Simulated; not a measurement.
Geometry relaxation of TaH₂BrClOF₃ (part 1 of 2)

System: TaH₂BrClOF₃.
Method: RKS PBE/def2-SVP.

The input holds or restrains some coordinates. It belongs to a series of runs on one base structure; here: pulled along the bonds that form and break, towards end B. Figures and captions count atoms from 1; the log counts them from 0 in places.

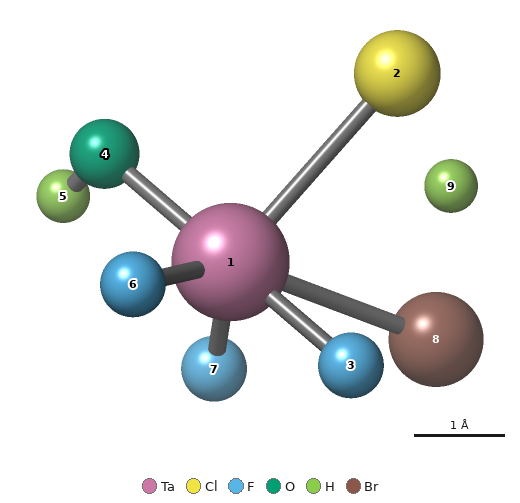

**Figure 1.** The structure as given in the input (ball-and-stick view, seen at a tilt; atoms are numbered from 1 in the order of the input). Sticks mark near contacts. Bond lengths as drawn: Br–Ta 2.95 Å, Cl–Ta 2.82 Å, F–Ta 1.93 Å, H–O 1.01 Å and O–Ta 2.02 Å.

## Summary

| quantity | value |
| --- | --- |
| outcome | converged under the restraints of the input |
| total energy | −94315.1037 eV |
| mean-field energy | −94315.1037 eV |
| largest force (length of the vector) at the end, held atoms and coordinates included | 0.878 eV/Å |
| hardware | 4 threads of Intel Xeon @ 2.90GHz (Ice Lake), 16 GiB of memory available, shared host |
| wall time | 45 s (CPU time 2.7 min) |
| peak memory | 0.26 GiB |

## The input
```yaml
crystal:
  periodic: [false, false, false]
  atoms:
    - { symbol: Ta, position_ang: [0.0, 0.0, 0.0] }
    - { symbol: Cl, position_ang: [2.82, 0.0, 0.0] }
    - { symbol: F, position_ang: [0.0, 0.0, 1.93] }
    - { symbol: O, position_ang: [0.0, 0.0, -2.02] }
    - { symbol: H, position_ang: [-0.6343, -0.71, -2.3571] }
    - { symbol: F, position_ang: [-0.965, 1.6714, 0.0] }
    - { symbol: F, position_ang: [-0.965, -1.6714, 0.0] }
    - { symbol: Br, position_ang: [0.9302, -2.3695, 1.4909] }
    - { symbol: H, position_ang: [2.3056, -1.3257, 0.8342] }
basis:
  gaussian: { orbitals: def2-SVP }
hamiltonian:
  xc: pbe
relax:
  f_tol: 0.15
  max_steps: 25
  restrain:
    - { distance: [0, 7], at: 2.65, k: 30.0 }
    - { distance: [8, 1], at: 1.37, k: 30.0 }
    - { distance: [0, 1], at: 3.67, k: 30.0 }
    - { distance: [8, 7], at: 2.75, k: 30.0 }
```

Launch command:
```bash
dft run input.yaml --threads 4 --pin off --max-ram 5120MiB --backend cpu --events-out ev --progress --plain --runs-dir out
```

## Log
```
The last accepted step is kept in [file] (removed where the run ends without a failure and the disk answers)
Engine: dft, x86_64-unknown-linux-gnu
Functional definition: PBE
  parameter kappa = 0.804
  parameter beta = 0.06672455060314922
  exchange = pbe_x(kappa = kappa, mu = beta*pi^2/3)
  correlation = pbe_c(beta = beta)
1547 factors; their error is unknown
mean field evaluation 1: about -94298.2118 eV, gradient 8.6e1 eV
mean field evaluation 2: about -93966.9994 eV, gradient 3.3e2 eV
mean field evaluation 4: about -94309.6118 eV, gradient 3.8e1 eV
mean field evaluation 8: about -94312.3898 eV, gradient 1.6e0 eV
mean field evaluation 16: about -94312.2819 eV, gradient 3.7e-2 eV
mean field -94312.28188046 eV, -3465.9124319461 hartree, gradient 6.6e-5 eV, S^2 0.000000; 0 other end points of the search recorded, 0 dependent functions left out
the calculation of the forces begins
reference -94312.28194350 eV, -3465.9124342628 hartree; 51, 51 occupied and 97, 97 virtual orbitals, 1547 factors
relax step   1: F+E_penalty+E_count = -94312.28188046 eV  Δ(F+E_penalty+E_count) = +0.000e0 eV  max|allowed force component| = 3.108e0 eV/Å  E_restraint = 25.57528854 eV  max|allowed force component, restraints' pulls added| = 2.222e1 eV/Å  Δτ_max = 0.0000 Å  (35 SCF iters, accepted)
  distance Ta 0 - Br 7 = 2.9500 Å
  distance H 8 - Cl 1 = 1.6486 Å
  distance Ta 0 - Cl 1 = 2.8200 Å
  distance H 8 - Br 7 = 1.8473 Å
these checks for a lower state are left out or cut short: starts, cluster_reference, orbital_swaps, neighbouring_geometries, increment
1547 factors; their error is unknown
mean field evaluation 32: about -94311.7471 eV, gradient 9.7e-6 eV
mean field -94311.74713371 eV, -3465.8927803657 hartree, gradient 9.7e-6 eV, S^2 0.000000; 0 other end points of the search recorded, 0 dependent functions left out
[... from here on the field's lines of each further geometry are left out, up to the last ...]
relax step   2: F+E_penalty+E_count = -94311.74713371 eV  Δ(F+E_penalty+E_count) = +5.347e-1 eV  max|allowed force component| = 2.757e0 eV/Å  E_restraint = 11.37441672 eV  max|allowed force component, restraints' pulls added| = 1.479e1 eV/Å  Δτ_max = 0.1920 Å  (44 SCF iters, accepted)
relax step   3: F+E_penalty+E_count = -94311.49847369 eV  Δ(F+E_penalty+E_count) = +2.487e-1 eV  max|allowed force component| = 4.154e0 eV/Å  E_restraint = 3.33861976 eV  max|allowed force component, restraints' pulls added| = 8.373e0 eV/Å  Δτ_max = 0.1948 Å  (45 SCF iters, accepted)
relax step   4: F+E_penalty+E_count = -94312.20843456 eV  Δ(F+E_penalty+E_count) = -7.100e-1 eV  max|allowed force component| = 3.337e0 eV/Å  E_restraint = 0.46710686 eV  max|allowed force component, restraints' pulls added| = 3.337e0 eV/Å  Δτ_max = 0.1948 Å  (45 SCF iters, accepted)
relax step   5: F+E_penalty+E_count = -94313.04722182 eV  Δ(F+E_penalty+E_count) = -8.388e-1 eV  max|allowed force component| = 2.019e0 eV/Å  E_restraint = 0.08186328 eV  max|allowed force component, restraints' pulls added| = 2.019e0 eV/Å  Δτ_max = 0.1949 Å  (44 SCF iters, accepted)
relax step   6: F+E_penalty+E_count = -94313.65713766 eV  Δ(F+E_penalty+E_count) = -6.099e-1 eV  max|allowed force component| = 9.568e-1 eV/Å  E_restraint = 0.02842816 eV  max|allowed force component, restraints' pulls added| = 9.568e-1 eV/Å  Δτ_max = 0.1949 Å  (37 SCF iters, accepted)
relax step   7: F+E_penalty+E_count = -94314.12887736 eV  Δ(F+E_penalty+E_count) = -4.717e-1 eV  max|allowed force component| = 7.681e-1 eV/Å  E_restraint = 0.01612773 eV  max|allowed force component, restraints' pulls added| = 7.681e-1 eV/Å  Δτ_max = 0.1949 Å  (37 SCF iters, accepted)
relax step   8: F+E_penalty+E_count = -94314.53355255 eV  Δ(F+E_penalty+E_count) = -4.047e-1 eV  max|allowed force component| = 7.450e-1 eV/Å  E_restraint = 0.01725316 eV  max|allowed force component, restraints' pulls added| = 5.263e-1 eV/Å  Δτ_max = 0.1990 Å  (36 SCF iters, accepted)
relax step   9: F+E_penalty+E_count = -94314.79661096 eV  Δ(F+E_penalty+E_count) = -2.631e-1 eV  max|allowed force component| = 8.249e-1 eV/Å  E_restraint = 0.01704002 eV  max|allowed force component, restraints' pulls added| = 5.929e-1 eV/Å  Δτ_max = 0.1950 Å  (36 SCF iters, accepted)
relax step  10: F+E_penalty+E_count = -94314.89967560 eV  Δ(F+E_penalty+E_count) = -1.031e-1 eV  max|allowed force component| = 9.195e-1 eV/Å  E_restraint = 0.02248415 eV  max|allowed force component, restraints' pulls added| = 9.195e-1 eV/Å  Δτ_max = 0.2000 Å  (35 SCF iters, accepted)
relax step  11: F+E_penalty+E_count = -94314.90110019 eV  Δ(F+E_penalty+E_count) = -1.425e-3 eV  max|allowed force component| = 1.030e0 eV/Å  E_restraint = 0.02265542 eV  max|allowed force component, restraints' pulls added| = 1.030e0 eV/Å  Δτ_max = 0.0203 Å  (31 SCF iters, accepted)
relax step  12: F+E_penalty+E_count = -94314.92788642 eV  Δ(F+E_penalty+E_count) = -2.679e-2 eV  max|allowed force component| = 7.747e-1 eV/Å  E_restraint = 0.02340164 eV  max|allowed force component, restraints' pulls added| = 7.747e-1 eV/Å  Δτ_max = 0.0797 Å  (30 SCF iters, accepted)
relax step  13: F+E_penalty+E_count = -94314.91746139 eV  Δ(F+E_penalty+E_count) = +1.043e-2 eV  max|allowed force component| = 1.685e0 eV/Å  E_restraint = 0.02223722 eV  max|allowed force component, restraints' pulls added| = 1.685e0 eV/Å  Δτ_max = 0.1955 Å  (36 SCF iters, rejected (line search))
relax step  14: F+E_penalty+E_count = -94314.94554515 eV  Δ(F+E_penalty+E_count) = -1.766e-2 eV  max|allowed force component| = 8.436e-1 eV/Å  E_restraint = 0.02160586 eV  max|allowed force component, restraints' pulls added| = 1.939e-1 eV/Å  Δτ_max = 0.0978 Å  (32 SCF iters, accepted)
relax step  15: F+E_penalty+E_count = -94314.95387977 eV  Δ(F+E_penalty+E_count) = -8.335e-3 eV  max|allowed force component| = 8.293e-1 eV/Å  E_restraint = 0.02100082 eV  max|allowed force component, restraints' pulls added| = 1.972e-1 eV/Å  Δτ_max = 0.1000 Å  (31 SCF iters, accepted)
relax step  16: F+E_penalty+E_count = -94314.95481364 eV  Δ(F+E_penalty+E_count) = -9.339e-4 eV  max|allowed force component| = 8.224e-1 eV/Å  E_restraint = 0.02119772 eV  max|allowed force component, restraints' pulls added| = 1.720e-1 eV/Å  Δτ_max = 0.0114 Å  (30 SCF iters, accepted)
relax step  17: F+E_penalty+E_count = -94314.95577595 eV  Δ(F+E_penalty+E_count) = -9.623e-4 eV  max|allowed force component| = 8.191e-1 eV/Å  E_restraint = 0.02133168 eV  max|allowed force component, restraints' pulls added| = 1.250e-1 eV/Å  Δτ_max = 0.0115 Å  (31 SCF iters, accepted)
relax step  18: F+E_penalty+E_count = -94314.94267242 eV  Δ(F+E_penalty+E_count) = +1.310e-2 eV  max|allowed force component| = 1.717e0 eV/Å  E_restraint = 0.02012562 eV  max|allowed force component, restraints' pulls added| = 1.717e0 eV/Å  Δτ_max = 0.1950 Å  (36 SCF iters, rejected (line search))
relax step  19: F+E_penalty+E_count = -94314.96097534 eV  Δ(F+E_penalty+E_count) = -5.199e-3 eV  max|allowed force component| = 8.003e-1 eV/Å  E_restraint = 0.02151165 eV  max|allowed force component, restraints' pulls added| = 5.781e-1 eV/Å  Δτ_max = 0.0966 Å  (31 SCF iters, accepted)
relax step  20: F+E_penalty+E_count = -94314.97505948 eV  Δ(F+E_penalty+E_count) = -1.408e-2 eV  max|allowed force component| = 7.770e-1 eV/Å  E_restraint = 0.02161382 eV  max|allowed force component, restraints' pulls added| = 4.371e-1 eV/Å  Δτ_max = 0.1000 Å  (36 SCF iters, accepted)
relax step  21: F+E_penalty+E_count = -94315.00800661 eV  Δ(F+E_penalty+E_count) = -3.295e-2 eV  max|allowed force component| = 7.610e-1 eV/Å  E_restraint = 0.01996965 eV  max|allowed force component, restraints' pulls added| = 5.530e-1 eV/Å  Δτ_max = 0.1500 Å  (37 SCF iters, accepted)
relax step  22: F+E_penalty+E_count = -94315.02866681 eV  Δ(F+E_penalty+E_count) = -2.066e-2 eV  max|allowed force component| = 7.946e-1 eV/Å  E_restraint = 0.02087518 eV  max|allowed force component, restraints' pulls added| = 7.946e-1 eV/Å  Δτ_max = 0.2000 Å  (35 SCF iters, accepted)
relax step  23: F+E_penalty+E_count = -94315.03366182 eV  Δ(F+E_penalty+E_count) = -4.995e-3 eV  max|allowed force component| = 1.066e0 eV/Å  E_restraint = 0.01763090 eV  max|allowed force component, restraints' pulls added| = 1.066e0 eV/Å  Δτ_max = 0.1891 Å  (36 SCF iters, accepted)
relax step  24: F+E_penalty+E_count = -94315.08136296 eV  Δ(F+E_penalty+E_count) = -4.770e-2 eV  max|allowed force component| = 7.203e-1 eV/Å  E_restraint = 0.01791646 eV  max|allowed force component, restraints' pulls added| = 5.719e-1 eV/Å  Δτ_max = 0.1330 Å  (37 SCF iters, accepted)
the calculation of the forces begins
reference -94315.10368464 eV, -3466.0161313373 hartree; 51, 51 occupied and 97, 97 virtual orbitals, 1547 factors
relax step  25: F+E_penalty+E_count = -94315.10362168 eV  Δ(F+E_penalty+E_count) = -2.226e-2 eV  max|allowed force component| = 7.596e-1 eV/Å  E_restraint = 0.01632012 eV  max|allowed force component, restraints' pulls added| = 1.344e-1 eV/Å  Δτ_max = 0.1327 Å  (31 SCF iters, accepted)
  distance Ta 0 - Br 7 = 2.6288 Å
  distance H 8 - Cl 1 = 1.3449 Å
  distance Ta 0 - Cl 1 = 3.6709 Å
  distance H 8 - Br 7 = 2.7524 Å
1547 factors; their error is unknown
mean field evaluation 224: about -94315.1036 eV, gradient 1.8e-1 eV
```

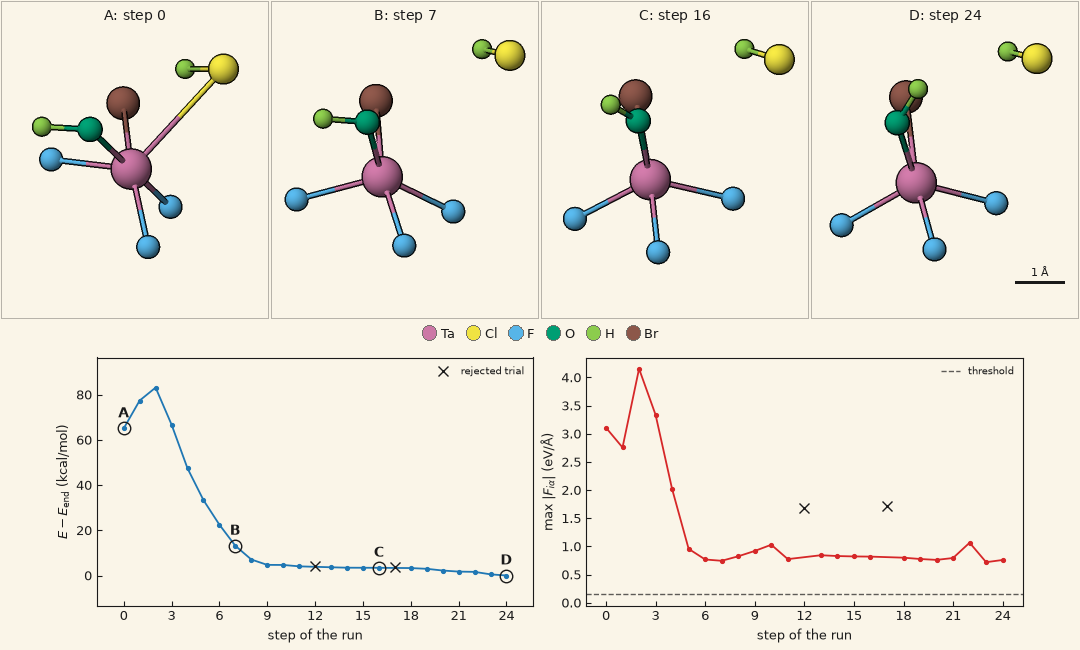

**Figure 2.** Frames of the restrained relaxation (ball-and-stick view, seen at a tilt) above the curves, on which the letters mark them (the first geometry is step 0 here and step 1 in the log).

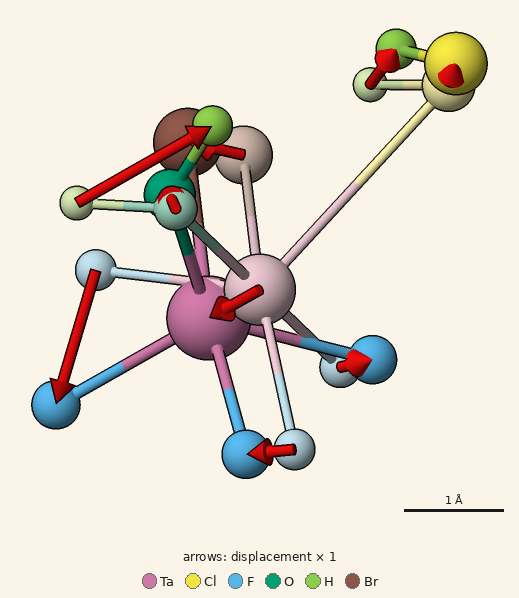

**Figure 3.** Start (faint) and end (solid) with the displacements as red arrows, at true length (ball-and-stick view, seen at a tilt). The two geometries are laid on each other by the best rigid fit. The largest move after the best rigid fit is that of H5, 1.58 Å. Largest moves by element: H 1.58 Å, F 1.42 Å, O 0.77 Å, Ta 0.74 Å, Br 0.63 Å, Cl 0.42 Å. Among the contacts that change: Ta1–Cl2 2.820 → 3.671 Å, Ta1–Br8 2.950 → 2.629 Å, Cl2–H9 1.649 → 1.345 Å, Ta1–O4 2.020 → 1.865 Å. Bonds break: Ta1–Cl2 (2.82 → 3.67 Å). Among the angles that change: F3–Ta1–O4 180.0° → 129.2°, F7–Ta1–Br8 57.5° → 91.6°, Ta1–O4–H5 109.5° → 140.3°. Over 24 geometry steps the energy falls by 65.1 kcal/mol. Largest force component: 3.1 eV/Å at the start, 0.76 eV/Å at the end. The line search rejected the trial steps at points 12, 17 (counted from 0) and went back. (Atoms are counted from 1 in the order of the input.)

```
mean field -94315.10362168 eV, -3466.0161290232 hartree, gradient 1.0e-5 eV, S^2 0.000000; 1 other end points of the search recorded, 0 dependent functions left out
the calculation of the forces begins
reference -94315.10368464 eV, -3466.0161313373 hartree; 51, 51 occupied and 97, 97 virtual orbitals, 1547 factors
Total energy: -94315.10368464 eV, -3466.0161313373 hartree
Atom 0 at    -0.561264    -0.437902     0.240990 Å, force     0.247271    -0.484816     0.302535 eV/Å
Atom 1 at     3.014030     0.197761    -0.296457 Å, force    -0.173788    -0.759593     0.405643 eV/Å
Atom 2 at     0.214893     0.359218     1.755586 Å, force    -0.003487     0.033619    -0.022567 eV/Å
Atom 3 at     0.106106    -0.567920    -1.496029 Å, force    -0.113720    -0.037561    -0.131588 eV/Å
Atom 4 at     0.909783    -0.363367    -2.007692 Å, force     0.110173     0.015361     0.091036 eV/Å
Atom 5 at    -1.372891     1.245481    -0.072601 Å, force    -0.008030    -0.025789     0.019850 eV/Å
Atom 6 at    -2.231023    -1.265252     0.375043 Å, force     0.047275     0.003317    -0.030557 eV/Å
Atom 7 at     0.667752    -2.625719     1.024348 Å, force    -0.218134     0.575996    -0.227161 eV/Å
Atom 8 at     2.744115    -0.947500     0.354812 Å, force     0.112440     0.679468    -0.407190 eV/Å
Dipole moment:     0.287582     0.052635    -0.425559 e Å
```

## Trajectory as extended XYZ (Å, eV, eV/Å), 24 of the 25 frames kept, from step=1 to step=25
```
9
Properties=species:S:1:pos:R:3:forces:R:3 step=1 energy=-94312.28188
Ta    0.0000    0.0000    0.0000    0.4436  -1.5598  -0.2591
Cl    2.8200    0.0000    0.0000   -1.7393  -0.0515   0.1251
F     0.0000    0.0000    1.9300   -0.7202   1.8648  -0.7303
O     0.0000    0.0000   -2.0200   -0.9555  -1.3324   1.9180
H    -0.6343   -0.7100   -2.3571    0.9984   0.9217  -0.0023
F    -0.9650    1.6714    0.0000    0.8174  -1.3542   0.1840
F    -0.9650   -1.6714    0.0000   -1.1456   2.6555  -1.3439
Br    0.9302   -2.3695    1.4909    3.1078  -0.6552  -0.3081
H     2.3056   -1.3257    0.8342   -0.8066  -0.4890   0.4166
9
Properties=species:S:1:pos:R:3:forces:R:3 step=2 energy=-94311.74713
Ta   -0.1254   -0.0636    0.0310    1.6181   0.0809  -0.9379
Cl    2.9780   -0.0205    0.0139   -1.5871  -0.8880   0.6443
F    -0.0107    0.0185    1.9308   -0.6420   1.9409  -0.1663
O    -0.0083   -0.0112   -1.9945   -0.6107  -0.9476   1.9960
H    -0.6277   -0.7048   -2.3602    0.7922   0.5664  -0.0968
F    -0.9608    1.6602    0.0024    0.3732  -0.9878   0.2564
F    -0.9957   -1.6681   -0.0142   -2.6741   0.6085  -1.2635
Br    0.8023   -2.4068    1.5069    2.7571  -0.8756  -0.1652
H     2.4399   -1.2090    0.7619   -0.0268   0.5023  -0.2671
```
